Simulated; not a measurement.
**C3H9BrSn: geometry relaxation**

System: C3H9BrSn, SMILES [CH3][Sn]([CH3])([CH3])[Br].
Method: HF/3-21G, RHF.

The geometry comes from this level: PBE0-D4/def2-TZVP. Figures and captions count atoms from 1; the log counts them from 0 in places.

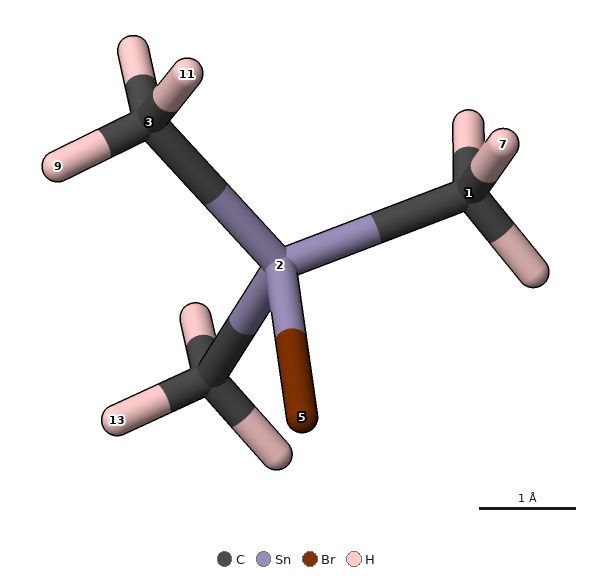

The input geometry (stick view, seen at a tilt; atoms are numbered from 1 in the order of the input). Sticks mark near contacts. Bond lengths as drawn: Br–Sn 2.51 Å, C–H 1.09 Å and C–Sn 2.13 Å.

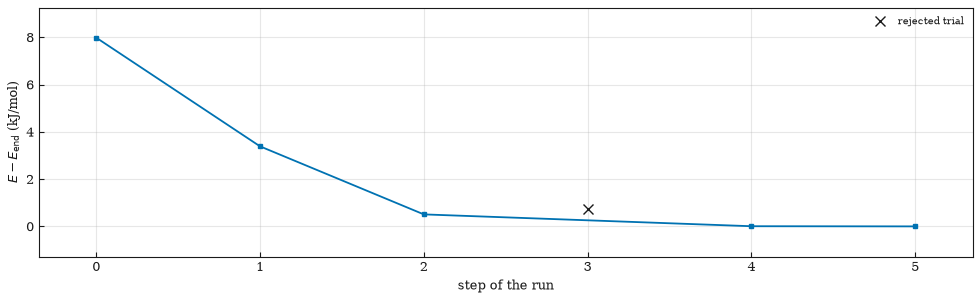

Progress of the relaxation, step by step (the first geometry is step 0 here and step 1 in the log).

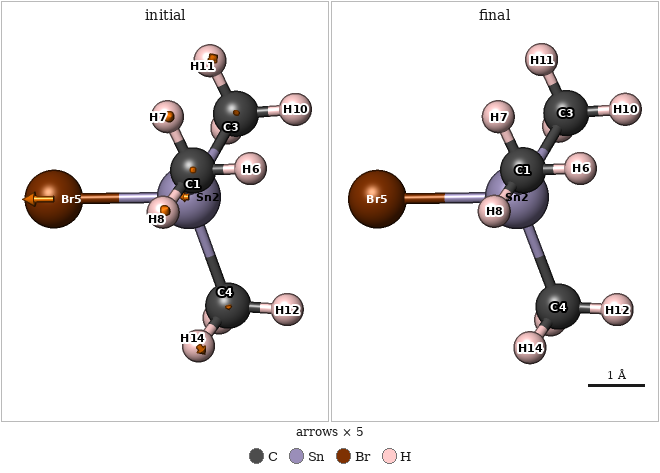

Before (left) and after (right) the relaxation, at one scale (ball-and-stick view, seen at an oblique angle). The orange arrows give the displacements, magnified 5 times. Br5 moves most after the best rigid fit: 0.12 Å. By element the largest moves are Br 0.12 Å, H 0.05 Å, Sn 0.04 Å, C 0.02 Å. Among the contacts that change: Sn2–Br5 2.510 → 2.592 Å, C1–Sn2 2.134 → 2.162 Å, C1–H7 1.090 → 1.084 Å, C1–H6 1.091 → 1.086 Å. Over 5 geometry steps the energy falls by 7.98 kJ/mol. Largest force component: 0.77 eV/Å at the start, 0.0019 eV/Å at the end. The line search rejected the trial step at point 3 (counted from 0) and went back. (Atoms are counted from 1 in the order of the input.)

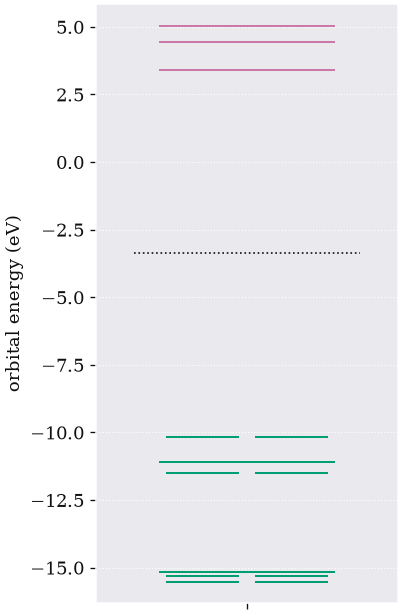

Orbital energies near the frontier; the dotted line parts filled from empty levels, and levels within 0.02 eV of each other stand side by side. Highest filled −10.17 eV, lowest empty 3.41 eV, 13.58 eV apart.

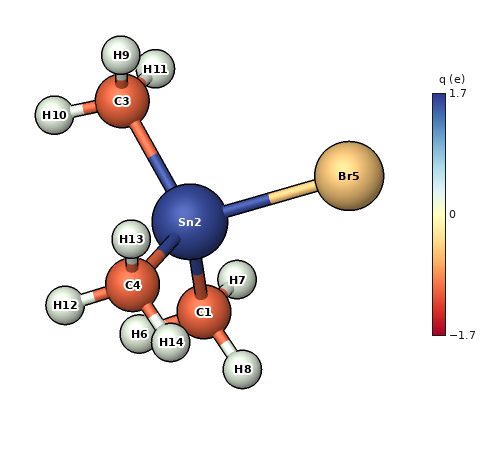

Mulliken charges, as the colour of each atom (ball-and-stick view, seen at an oblique angle; atoms are numbered from 1 in the order of the input; Mulliken charges depend strongly on the basis). By element: C −1.05, Sn +1.58, Br −0.49 and H +0.22 to +0.23 e.

These pictures come from the run below.

## Input file
```yaml
crystal:
  periodic: [false, false, false]
  atoms:
    - {symbol: C, position_ang: [-1.822820, 0.962680, 0.171230]}
    - {symbol: Sn, position_ang: [0.158770, 0.260810, -0.196830]}
    - {symbol: C, position_ang: [1.339290, 0.095160, 1.573410]}
    - {symbol: C, position_ang: [0.222870, -1.485800, -1.421580]}
    - {symbol: Br, position_ang: [1.256060, 2.062720, -1.556930]}
    - {symbol: H, position_ang: [-2.377790, 0.230160, 0.759830]}
    - {symbol: H, position_ang: [-1.781070, 1.904630, 0.717650]}
    - {symbol: H, position_ang: [-2.335180, 1.123410, -0.777050]}
    - {symbol: H, position_ang: [2.363750, -0.163030, 1.306210]}
    - {symbol: H, position_ang: [0.932010, -0.679300, 2.225600]}
    - {symbol: H, position_ang: [1.338620, 1.047390, 2.103370]}
    - {symbol: H, position_ang: [-0.230380, -2.329010, -0.897580]}
    - {symbol: H, position_ang: [1.258590, -1.726490, -1.660220]}
    - {symbol: H, position_ang: [-0.322740, -1.303330, -2.347110]}
basis:
  gaussian: {orbitals: 3-21G.json}
hamiltonian: {xc: hf}
relax: {f_tol: 0.002}
output: {orbitals: {seedname: orbitals}}
```

Command:
```bash
dft run molecule.yaml --threads 1 --pin off --max-ram 3480MiB --events-out events.jsonl --progress --plain --runs-dir runs
```

## Log
```
The last accepted step is kept in runs//last_step.txt (removed where the run ends without a failure and the disk answers)
Functional definition: HF
  name "HF"
  exchange = exact_x
  correlation = 0
1274 factors; integrals over basis functions are off by at most 5.6e-4 eV
mean field evaluation 1: about -236057.1207 eV, gradient 2.9e1 eV
mean field evaluation 2: about -236057.1277 eV, gradient 2.9e1 eV
mean field evaluation 4: about -236059.1183 eV, gradient 2.0e0 eV
mean field evaluation 8: about -236059.1342 eV, gradient 3.3e-4 eV
mean field -236059.13422329 eV, -8675.0131760778 hartree, gradient 2.3e-5 eV, S^2 0.000000; 0 other end points of the search recorded, 0 dependent functions left out
the calculation of the forces begins
reference -236059.13422329 eV, -8675.0131760778 hartree; 56, 56 occupied and 45, 45 virtual orbitals, 1274 factors
relax step   1: F+E_penalty+E_count = -236059.13422329 eV  Δ(F+E_penalty+E_count) = +0.000e0 eV  max|allowed force component| = 7.679e-1 eV/Å  Δτ_max = 0.0000 Å  (25 SCF iters, accepted)
these checks for a lower state are left out or cut short: starts, cluster_reference, orbital_swaps, neighbouring_geometries, increment
1274 factors; integrals over basis functions are off by at most 5.7e-4 eV
mean field evaluation 16: about -236059.1819 eV, gradient 1.1e-5 eV
mean field -236059.18187284 eV, -8675.0149271667 hartree, gradient 4.2e-5 eV, S^2 0.000000; 0 other end points of the search recorded, 0 dependent functions left out
the calculation of the forces begins
reference -236059.18187284 eV, -8675.0149271667 hartree; 56, 56 occupied and 45, 45 virtual orbitals, 1274 factors
relax step   2: F+E_penalty+E_count = -236059.18187284 eV  Δ(F+E_penalty+E_count) = -4.765e-2 eV  max|allowed force component| = 4.503e-1 eV/Å  Δτ_max = 0.1939 Å  (27 SCF iters, accepted)
these checks for a lower state are left out or cut short: starts, cluster_reference, orbital_swaps, neighbouring_geometries, increment
1274 factors; integrals over basis functions are off by at most 5.7e-4 eV
mean field -236059.21171567 eV, -8675.0160238702 hartree, gradient 5.5e-5 eV, S^2 0.000000; 0 other end points of the search recorded, 0 dependent functions left out
the calculation of the forces begins
reference -236059.21171567 eV, -8675.0160238702 hartree; 56, 56 occupied and 45, 45 virtual orbitals, 1274 factors
relax step   3: F+E_penalty+E_count = -236059.21171567 eV  Δ(F+E_penalty+E_count) = -2.984e-2 eV  max|allowed force component| = 2.452e-1 eV/Å  Δτ_max = 0.0689 Å  (21 SCF iters, accepted)
these checks for a lower state are left out or cut short: starts, cluster_reference, orbital_swaps, neighbouring_geometries, increment
1274 factors; integrals over basis functions are off by at most 5.7e-4 eV
mean field -236059.20940084 eV, -8675.0159388020 hartree, gradient 4.0e-5 eV, S^2 0.000000; 0 other end points of the search recorded, 0 dependent functions left out
the calculation of the forces begins
reference -236059.20940084 eV, -8675.0159388020 hartree; 56, 56 occupied and 45, 45 virtual orbitals, 1274 factors
relax step   4: F+E_penalty+E_count = -236059.20940084 eV  Δ(F+E_penalty+E_count) = +2.315e-3 eV  max|allowed force component| = 3.150e-1 eV/Å  Δτ_max = 0.0502 Å  (21 SCF iters, rejected (line search))
these checks for a lower state are left out or cut short: starts, cluster_reference, orbital_swaps, neighbouring_geometries, increment
1274 factors; integrals over basis functions are off by at most 5.7e-4 eV
mean field evaluation 32: about -236059.2169 eV, gradient 4.2e-5 eV
mean field -236059.21690759 eV, -8675.0162146700 hartree, gradient 4.2e-5 eV, S^2 0.000000; 0 other end points of the search recorded, 0 dependent functions left out
the calculation of the forces begins
reference -236059.21690759 eV, -8675.0162146700 hartree; 56, 56 occupied and 45, 45 virtual orbitals, 1274 factors
relax step   5: F+E_penalty+E_count = -236059.21690759 eV  Δ(F+E_penalty+E_count) = -5.192e-3 eV  max|allowed force component| = 1.857e-2 eV/Å  Δτ_max = 0.0134 Å  (22 SCF iters, accepted)
these checks for a lower state are left out or cut short: starts, cluster_reference, orbital_swaps, neighbouring_geometries, increment
1274 factors; integrals over basis functions are off by at most 5.7e-4 eV
mean field -236059.21697988 eV, -8675.0162173265 hartree, gradient 4.2e-5 eV, S^2 0.000000; 0 other end points of the search recorded, 0 dependent functions left out
the calculation of the forces begins
reference -236059.21697988 eV, -8675.0162173265 hartree; 56, 56 occupied and 45, 45 virtual orbitals, 1274 factors
relax step   6: F+E_penalty+E_count = -236059.21697988 eV  Δ(F+E_penalty+E_count) = -7.229e-5 eV  max|allowed force component| = 1.875e-3 eV/Å  Δτ_max = 0.0039 Å  (23 SCF iters, accepted)
1274 factors; integrals over basis functions are off by at most 5.7e-4 eV
mean field -236059.21697988 eV, -8675.0162173265 hartree, gradient 4.2e-5 eV, S^2 0.000000; 1 other end points of the search recorded, 0 dependent functions left out
the calculation of the forces begins
reference -236059.21697988 eV, -8675.0162173265 hartree; 56, 56 occupied and 45, 45 virtual orbitals, 1274 factors
Total energy: -236059.21697988 eV, -8675.0162173265 hartree
Atom 0 at    -1.839038     0.969284     0.173860 Å, force     0.000917     0.001830    -0.001294 eV/Å
Atom 1 at     0.175050     0.287714    -0.217083 Å, force     0.000885     0.001206    -0.001023 eV/Å
Atom 2 at     1.350238     0.095184     1.587314 Å, force     0.001223     0.001844    -0.001258 eV/Å
Atom 3 at     0.224422    -1.499000    -1.433323 Å, force     0.001146     0.001753    -0.001517 eV/Å
Atom 4 at     1.307603     2.149244    -1.621590 Å, force    -0.000927    -0.001494     0.001132 eV/Å
Atom 5 at    -2.376817     0.231113     0.761150 Å, force    -0.001438    -0.001346     0.001298 eV/Å
Atom 6 at    -1.826104     1.902762     0.724640 Å, force    -0.000755    -0.000393    -0.001031 eV/Å
Atom 7 at    -2.375934     1.126464    -0.754548 Å, force     0.000024     0.000646     0.001118 eV/Å
Atom 8 at     2.373030    -0.174039     1.349998 Å, force    -0.000537     0.000767     0.000849 eV/Å
Atom 9 at     0.931302    -0.676115     2.226537 Å, force    -0.000684    -0.001491     0.001599 eV/Å
Atom 10 at     1.360443     1.028878     2.137789 Å, force     0.001008    -0.000873    -0.000304 eV/Å
Atom 11 at    -0.233047    -2.327295    -0.900719 Å, force    -0.000986    -0.001875     0.000807 eV/Å
Atom 12 at     1.246191    -1.768661    -1.674512 Å, force    -0.001106    -0.000014    -0.000611 eV/Å
Atom 13 at    -0.317360    -1.345534    -2.359515 Å, force     0.001232    -0.000560     0.000234 eV/Å
Dipole moment:    -0.388647    -0.638901     0.482009 e Å
```

## Trajectory as extended XYZ (Å, eV, eV/Å), 6 frames, from step=1 to step=6
```
14
Properties=species:S:1:pos:R:3:forces:R:3 step=1 energy=-236059.13422
C    -1.8228    0.9627    0.1712   -0.3772   0.0791   0.0988
Sn    0.1588    0.2608   -0.1968   -0.1842  -0.3013   0.2281
C     1.3393    0.0952    1.5734    0.1814  -0.0737   0.3462
C     0.2229   -1.4858   -1.4216   -0.0152  -0.3533  -0.1830
Br    1.2561    2.0627   -1.5569    0.4675   0.7679  -0.5796
H    -2.3778    0.2302    0.7598    0.0015   0.2288  -0.1201
H    -1.7811    1.9046    0.7177   -0.1487  -0.1871  -0.1069
H    -2.3352    1.1234   -0.7771   -0.0126   0.0053   0.2617
H     2.3638   -0.1630    1.3062   -0.1731   0.0485   0.1906
H     0.9320   -0.6793    2.2256    0.1812   0.1798  -0.0396
H     1.3386    1.0474    2.1034    0.0795  -0.2495  -0.0065
H    -0.2304   -2.3290   -0.8976    0.1161   0.0884  -0.2131
H     1.2586   -1.7265   -1.6602   -0.2532  -0.0648  -0.0229
H    -0.3227   -1.3033   -2.3471    0.1371  -0.1681   0.1464
14
Properties=species:S:1:pos:R:3:forces:R:3 step=2 energy=-236059.18187
C    -1.8500    0.9683    0.1783    0.0283   0.1461  -0.0876
Sn    0.1802    0.2961   -0.2235    0.0215   0.0334  -0.0260
C     1.3524    0.0898    1.5983    0.1079   0.1249  -0.0521
C     0.2218   -1.5112   -1.4347    0.0797   0.0846  -0.1282
Br    1.3407    2.2020   -1.6620   -0.2743  -0.4503   0.3399
H    -2.4058    0.2416    0.7645    0.1384  -0.0689  -0.0152
H    -1.8414    1.9049    0.7271    0.0506  -0.0349  -0.0141
H    -2.3892    1.1329   -0.7493    0.0579  -0.0250   0.0056
H     2.3795   -0.1728    1.3648   -0.0478   0.0039  -0.0413
H     0.9497   -0.6801    2.2507   -0.0984  -0.0040  -0.1203
H     1.3668    1.0236    2.1517   -0.0340  -0.0115  -0.0516
H    -0.2291   -2.3531   -0.9167   -0.0147   0.1145   0.1042
H     1.2432   -1.7805   -1.6853   -0.0180   0.0464   0.0393
H    -0.3188   -1.3614   -2.3641    0.0030   0.0410   0.0475
14
Properties=species:S:1:pos:R:3:forces:R:3 step=3 energy=-236059.21172
C    -1.8407    0.9751    0.1714   -0.0603  -0.0505   0.0487
Sn    0.1715    0.2818   -0.2126    0.1486   0.2452  -0.1846
C     1.3550    0.0987    1.5882   -0.0207  -0.0613   0.0654
C     0.2268   -1.4990   -1.4387   -0.0339  -0.0802   0.0297
Br    1.3104    2.1526   -1.6246   -0.0476  -0.0781   0.0590
H    -2.3687    0.2282    0.7584   -0.0417   0.0413  -0.0060
H    -1.8374    1.9071    0.7270    0.0505  -0.0466  -0.0183
H    -2.3869    1.1323   -0.7529    0.0635  -0.0291   0.0159
H     2.3805   -0.1730    1.3603   -0.0600   0.0047  -0.0387
H     0.9271   -0.6767    2.2183    0.0456   0.0172   0.0330
H     1.3662    1.0276    2.1489   -0.0362  -0.0227  -0.0568
H    -0.2315   -2.3205   -0.8943    0.0144  -0.0268  -0.0504
H     1.2464   -1.7777   -1.6837   -0.0293   0.0485   0.0441
H    -0.3187   -1.3565   -2.3657    0.0071   0.0384   0.0590
14
Properties=species:S:1:pos:R:3:forces:R:3 step=4 energy=-236059.20940 accepted=F
C    -1.8372    0.9689    0.1734    0.2337  -0.0485  -0.0614
Sn    0.1934    0.3179   -0.2398   -0.1917  -0.3150   0.2377
C     1.3493    0.0955    1.5857   -0.1121   0.0460  -0.2146
C     0.2244   -1.4973   -1.4323    0.0097   0.2189   0.1129
Br    1.3167    2.1640   -1.6328    0.0776   0.1276  -0.0963
H    -2.3482    0.2126    0.7599   -0.0266  -0.0076   0.0139
H    -1.8309    1.8963    0.7321   -0.0357   0.0349   0.0072
H    -2.3818    1.1188   -0.7503   -0.0424   0.0258  -0.0103
H     2.3701   -0.1825    1.3557    0.0426   0.0025   0.0273
H     0.9077   -0.6805    2.2021    0.0024  -0.0154   0.0268
H     1.3550    1.0223    2.1452    0.0305   0.0169   0.0364
H    -0.2378   -2.3052   -0.8748   -0.0079  -0.0300  -0.0008
H     1.2432   -1.7772   -1.6692    0.0193  -0.0307  -0.0355
H    -0.3240   -1.3536   -2.3547    0.0007  -0.0253  -0.0434
14
Properties=species:S:1:pos:R:3:forces:R:3 step=5 energy=-236059.21691
C    -1.8380    0.9690    0.1736   -0.0144  -0.0036   0.0073
Sn    0.1757    0.2887   -0.2178    0.0080   0.0133  -0.0100
C     1.3495    0.0952    1.5865    0.0019  -0.0077   0.0143
C     0.2243   -1.4982   -1.4325   -0.0038  -0.0158  -0.0012
Br    1.3086    2.1503   -1.6226   -0.0027  -0.0044   0.0033
H    -2.3742    0.2288    0.7608    0.0033   0.0186  -0.0109
H    -1.8255    1.9022    0.7253   -0.0046  -0.0095  -0.0052
H    -2.3754    1.1263   -0.7548    0.0016  -0.0008   0.0116
H     2.3727   -0.1739    1.3496   -0.0094   0.0022   0.0068
H     0.9289   -0.6775    2.2239    0.0136   0.0158  -0.0064
H     1.3589    1.0285    2.1380    0.0023  -0.0114  -0.0021
H    -0.2330   -2.3257   -0.8972    0.0098   0.0106  -0.0163
H     1.2461   -1.7681   -1.6744   -0.0118  -0.0012   0.0005
H    -0.3188   -1.3457   -2.3584    0.0062  -0.0060   0.0082
14
Properties=species:S:1:pos:R:3:forces:R:3 step=6 energy=-236059.21698
C    -1.8390    0.9693    0.1739    0.0009   0.0018  -0.0013
Sn    0.1751    0.2877   -0.2171    0.0009   0.0012  -0.0010
C     1.3502    0.0952    1.5873    0.0012   0.0018  -0.0013
C     0.2244   -1.4990   -1.4333    0.0011   0.0018  -0.0015
Br    1.3076    2.1492   -1.6216   -0.0009  -0.0015   0.0011
H    -2.3768    0.2311    0.7611   -0.0014  -0.0013   0.0013
H    -1.8261    1.9028    0.7246   -0.0008  -0.0004  -0.0010
H    -2.3759    1.1265   -0.7545    0.0000   0.0006   0.0011
H     2.3730   -0.1740    1.3500   -0.0005   0.0008   0.0008
H     0.9313   -0.6761    2.2265   -0.0007  -0.0015   0.0016
H     1.3604    1.0289    2.1378    0.0010  -0.0009  -0.0003
H    -0.2330   -2.3273   -0.9007   -0.0010  -0.0019   0.0008
H     1.2462   -1.7687   -1.6745   -0.0011   0.0000  -0.0006
H    -0.3174   -1.3455   -2.3595    0.0012  -0.0006   0.0002
```

## Summary

```json
{"quantity": "outcome", "value": "converged"}
{"quantity": "total energy", "value": "−8675.016217 hartree"}
{"quantity": "basis functions", "value": "101"}
{"quantity": "largest force", "value": "0.003 eV/Å"}
{"quantity": "SCF solution under orbital rotations", "value": "stable"}
{"quantity": "HOMO", "value": "−10.17 eV"}
{"quantity": "LUMO", "value": "3.41 eV"}
{"quantity": "dipole moment", "value": "4.27 D"}
{"quantity": "hardware", "value": "1 thread of Arm Neoverse N1, 24 GiB of memory available, shared host"}
{"quantity": "wall time", "value": "62 s"}
{"quantity": "peak memory", "value": "0.31 GiB"}
```
